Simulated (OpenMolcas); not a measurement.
**CaH (SMILES [CaH]): levels of theory compared**

We compute a comparison of 6 runs (UPBE0/def2-SVP, USVWN5/def2-SVP, UB3LYP/6-31G*, UBP86/def2-SVPD, UPBE/6-31G**) of CaH. 

The calculation is run with OpenMolcas 26.06.

7 further runs of the same task are left out: 7 set aside as unsound or not needed.

**1. The system as given**

CaH has 2 atoms, charge 0, and is taken as a doublet. As SMILES, `[CaH]`. The shape comes from GFN2-xTB, which is rough for such elements, and wasn't checked as a minimum.

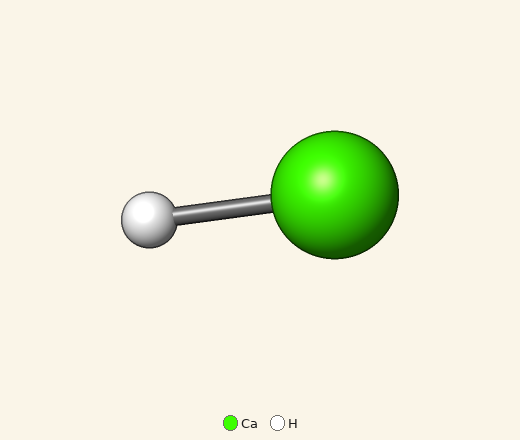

The structure, seen from a chosen angle (calcium green, hydrogen white).

**2. Energy and gradient at UPBE0/def2-SVP (run 1)**

calc.inp

```
&GATEWAY
BasLib=$CurrDir
Coord
2
angstrom
Ca       0.000000       0.000000       0.000000
H        0.000000       0.000000       2.029880
Basis=def2-SVP
Group=NoSym
&SEWARD
GridInput
Grid=UltraFine
End of Grid
&SCF
UHF
Spin=2
KSDFT=PBE0
Thresholds=1e-10 1e-07 1e-07 1e-05
PrOrbitals=1 1
&ALASKA
```

The basis set def2-SVP is read from a file made from the Basis Set Exchange's data (not shown).

Command:

```bash
$ export MOLCAS_MEM=1860
$ pymolcas calc.inp > calc.log
```

Log:

```text
--- Start Module: gateway ---
[...]
--- Stop Module: gateway /rc=_RC_ALL_IS_WELL_ ---
[...]
      Basis functions           29
[...]
--- Start Module: scf ---
[...]
       Convergence after  13 Iterations
[...]
::    Total KS-DFT energy                            -677.8572838224
[...]
      Total spin, S                                     0.5007652947
[...]
      Total electronic charge=   21.000000
      Total            charge=   -0.000000
[...]
      Dipole Moment (debye):
      Origin of the operator (angstrom)=    0.0000    0.0000    0.0499
                   X= -3.7230E-15               Y= -4.3709E-15               Z= -3.1644E+00           Total=  3.1644E+00
      Quadrupole Moment (debye*angstrom):
[...]
--- Stop Module: scf /rc=_RC_ALL_IS_WELL_ ---
[...]
--- Start Module: alaska ---
[...]
 *              Molecular gradients               *
 **************************************************
  Irreducible representation: a
 ------------------------------------------------------------------------------------------
                              X                       Y                       Z
 ------------------------------------------------------------------------------------------
  CA1               9.09968405690342E-17   -2.84829400292610E-17   -4.71179677210287E-03
  H2               -9.18642023070228E-17    3.19523869812146E-17    4.71179677210287E-03
 ------------------------------------------------------------------------------------------
--- Stop Module: alaska /rc=_RC_ALL_IS_WELL_ ---
[...]
```

Wall time 5.4 s (1 thread of Arm Neoverse V1, shared host); peak memory 0.37 GiB.

**3. Energy and gradient at USVWN5/def2-SVP (run 2)**

struct.xyz

```xyz
2

Ca     0.000000     0.000000     0.000000
H      0.000000     0.000000     2.029880
```

test.input

```
* CaH Kohn-Sham DFT
&GATEWAY
BasLib = $CurrDir
Coord = struct.xyz
Basis = def2-SVP
Group = NoSym
&SEWARD
GridInput
Grid=UltraFine
End of Grid
&SCF
UHF
Spin = 2
KSDFT = SVWN5
Thresholds = 1e-10 1e-07 1e-07 1e-05
PrOrbitals = 1 1
&ALASKA
```

The basis set def2-SVP is read from a file made from the Basis Set Exchange's data (not shown).

Command:

```bash
$ export MOLCAS_MEM=1860
$ pymolcas test.input > test.log
```

Log:

```text
--- Start Module: gateway ---
[...]
--- Stop Module: gateway /rc=_RC_ALL_IS_WELL_ ---
[...]
      Basis functions           29
[...]
--- Start Module: scf ---
[...]
       Convergence after  13 Iterations
[...]
::    Total KS-DFT energy                            -676.1803316032
[...]
      Total spin, S                                     0.5002681496
[...]
      Total electronic charge=   21.000000
      Total            charge=   -0.000000
[...]
      Dipole Moment (debye):
      Origin of the operator (angstrom)=    0.0000    0.0000    0.0499
                   X=  9.8530E-15               Y=  4.4058E-15               Z= -3.1146E+00           Total=  3.1146E+00
      Quadrupole Moment (debye*angstrom):
[...]
--- Stop Module: scf /rc=_RC_ALL_IS_WELL_ ---
[...]
--- Start Module: alaska ---
[...]
 *              Molecular gradients               *
 **************************************************
  Irreducible representation: a
 ------------------------------------------------------------------------------------------
                              X                       Y                       Z
 ------------------------------------------------------------------------------------------
  CA1               8.67007841216585E-17    1.83631511671889E-17   -6.46121684155210E-03
  H2               -8.67007841216585E-17   -1.83631511671888E-17    6.46121684155165E-03
 ------------------------------------------------------------------------------------------
--- Stop Module: alaska /rc=_RC_ALL_IS_WELL_ ---
[...]
```

Wall time 4.5 s (1 thread of Arm Neoverse V1, shared host); peak memory 0.37 GiB.

Runs 3 to 5 aren't shown in full; the table further down has their settings and results.

**4. Energy and forces at UPBE/6-31G(d,p) (spherical functions) (run 6)**

coord.xyz

```xyz
2

Ca     0.000000     0.000000     0.000000
H      0.000000     0.000000     2.029880
```

mol.inp

```
* CaH Kohn-Sham DFT

&GATEWAY
 BasLib = $CurrDir
 Coord = coord.xyz
 Basis = 6-31Gss
 Group = NoSym

&SEWARD
 GridInput
 Grid=UltraFine
 End of Grid

&SCF
 UHF
 Spin = 2
 KSDFT = PBE
 Thresholds = 1e-10 1e-07 1e-07 1e-05
 PrOrbitals = 1 1

&ALASKA
```

The basis set 6-31G** is read from a file made from the Basis Set Exchange's data (not shown).

Command:

```bash
$ export MOLCAS_MEM=1860
$ pymolcas mol.inp > mol.log
```

Log:

```text
--- Start Module: gateway ---
[...]
--- Stop Module: gateway /rc=_RC_ALL_IS_WELL_ ---
[...]
      Basis functions           37
[...]
--- Start Module: scf ---
[...]
       Convergence after  14 Iterations
[...]
::    Total KS-DFT energy                            -677.8593195175
[...]
      Total spin, S                                     0.5002754883
[...]
      Total electronic charge=   21.000000
      Total            charge=   -0.000000
[...]
      Dipole Moment (debye):
      Origin of the operator (angstrom)=    0.0000    0.0000    0.0499
                   X=  1.4823E-16               Y=  2.7978E-15               Z= -2.6783E+00           Total=  2.6783E+00
      Quadrupole Moment (debye*angstrom):
[...]
--- Stop Module: scf /rc=_RC_ALL_IS_WELL_ ---
[...]
--- Start Module: alaska ---
[...]
 *              Molecular gradients               *
 **************************************************
  Irreducible representation: a
 ------------------------------------------------------------------------------------------
                              X                       Y                       Z
 ------------------------------------------------------------------------------------------
  CA1               7.19047062055907E-17   -5.01750768597851E-17   -5.70000265171577E-03
  H2               -7.19047062055895E-17    6.57875881435766E-17    5.70000265171622E-03
 ------------------------------------------------------------------------------------------
--- Stop Module: alaska /rc=_RC_ALL_IS_WELL_ ---
[...]
```

Wall time 6.9 s (1 thread of Arm Neoverse V1, shared host); peak memory 0.37 GiB.

**5. All runs side by side**

```tsv
run	level	Cartesian functions	energy (Eh)	dipole moment (D)	HOMO energy (eV)	LUMO energy (eV)	wall time
1	UPBE0/def2-SVP	no	-677.857284	3.16	-3.97	-1.83	5.4 s
2	USVWN5/def2-SVP	no	-676.180332	3.11	-3.33	-2.63	4.5 s
3	UB3LYP/6-31G* (spherical functions)	no	-678.109073	2.93	-3.94	-2.29	6.9 s
4	UBP86/def2-SVPD	no	-678.109793	2.67	-3.54	-2.68	6.9 s
5	UB3LYP/6-31G* (Cartesian functions)	yes	-678.111800	2.91	-3.92	-2.28	7.2 s
6	UPBE/6-31G** (spherical functions)	no	-677.859320	2.68	-3.42	-2.62	6.9 s
```

**6. Results**

```
                                 quantity          value
                      run 6: total energy  -677.85932 Eh
                     run 6: dipole moment         2.68 D
run 6: HOMO energy (highest over α and β)       -3.42 eV
 run 6: LUMO energy (lowest over α and β)       -2.62 eV
                              run 6: ⟨S²⟩          0.751
          run 6: largest force on an atom     0.293 eV/Å
```

**Reading.** The dipole moment (its size) runs from 2.67 D (UBP86/def2-SVPD) to 3.16 D (UPBE0/def2-SVP). The two ends differ in method and basis. Totals of different functionals can't be ranked against each other. All runs together took 38 s, the longest 7.2 s.
